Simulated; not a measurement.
## Electronic structure of CH3AlO2 in real space

| atom | x (Å) | y (Å) | z (Å) |
| --- | --- | --- | --- |
| Al | -0.5253 | -0.4583 | -0.7779 |
| H | 1.1504 | 1.0038 | 1.7037 |
| H | 0.1958 | -1.6433 | -1.5286 |
| H | -1.9669 | 0.0974 | -1.0949 |
| O | -0.1529 | -0.4657 | 1.1071 |
| C | 0.5999 | 0.5236 | 0.8886 |
| O | 0.6990 | 0.9427 | -0.2979 |

The product side of a reaction path; geometry: PBE0-D4/def2-TZVP.

Computed with RKS PBE0-D4/def2-TZVPP.

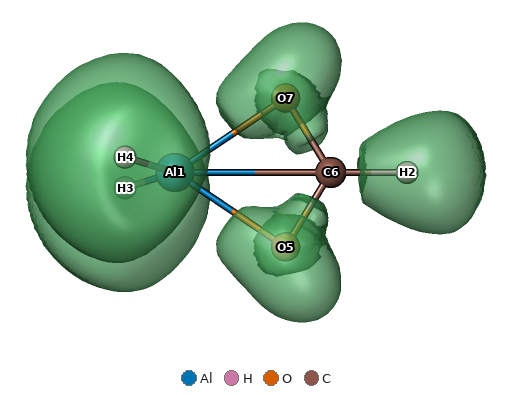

Figure 1. Isosurface of the ELF at 0.75 (green), seen from one side. Only the valence region is drawn (cores and ρ < 0.01 e/Å³ removed).

Identify the bonds, lone pairs and shells in this picture.

The ELF exceeds this value in three regions around hydrogen nuclei and two regions on O in which the atom's valence shell and bonds are merged. Profiles from the grid: C–O (1.26 Å): the ELF peaks at about 0.85 between the atoms; a polar covalent bond. Al–O (1.92 Å): the ELF peaks at about 0.90 in the valence shell of O, 0.6 Å from its nucleus, and is about 0.55 at the midpoint.

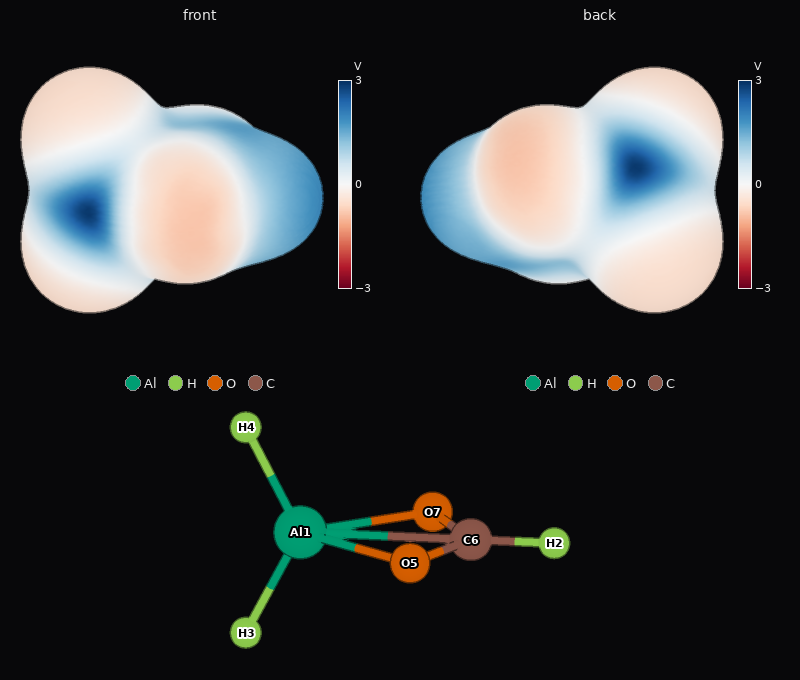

Figure 2. The electrostatic potential painted on the density surface at 0.002 e/bohr³, seen from the front and from behind; red is negative and blue positive. The bare structure is drawn below in the same view.

Which sites attract a positive test charge, and which a negative one?

A positive charge is drawn to the negative regions and a negative charge to the positive ones. The most negative region (about −0.8 V, or −18 kcal/mol for a unit charge) lies over O5 and O7, the most positive (about +2.7 V, or +62 kcal/mol for a unit charge) over Al1.

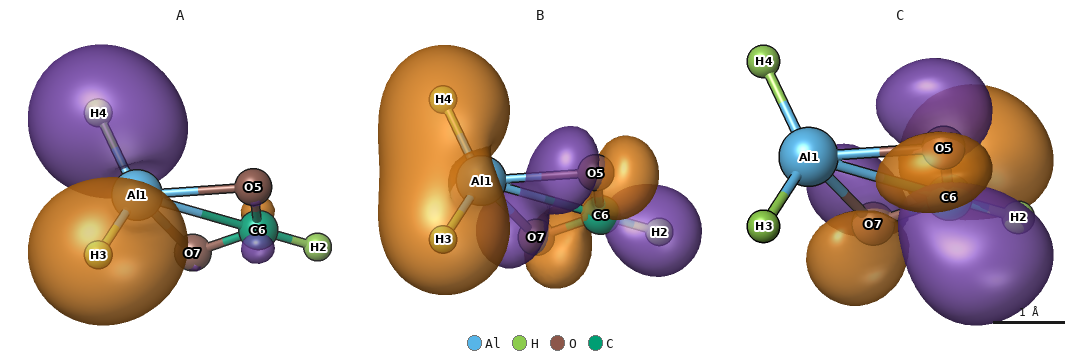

Figure 3. Three frontier orbitals at ±0.1 Å⁻³ᐟ² (orange and purple are the two phases), in no order.

Order the three orbitals by energy and name them.

B is the HOMO−1 (−9.59 eV). Its weight (Hirshfeld) is mainly on Al1 (about 30 %), H3 (about 15 %), H4 (about 15 %), O5 (about 15 %) and O7 (about 15 %). A is the HOMO (−8.42 eV). By Hirshfeld shares it lies mainly on Al1 (about 35 %), H3 (about 30 %) and H4 (about 30 %). C is the LUMO (−1.05 eV). By Hirshfeld shares it lies mainly on C6 (about 50 %), O5 (about 20 %), O7 (about 20 %) and H2 (about 10 %).

What is the HOMO–LUMO gap?

7.37 eV between the orbital energies.

Time and hardware: the PBE0-D4/def2-TZVPP run behind this (7 atoms in its input) took 2.7 s on 2 threads of Arm Neoverse V1. The command was `dft run in.yaml --threads 2 --pin off --events-out ev --progress --plain --max-ram 4352MiB`. The host was shared with other jobs. The program was a development build.
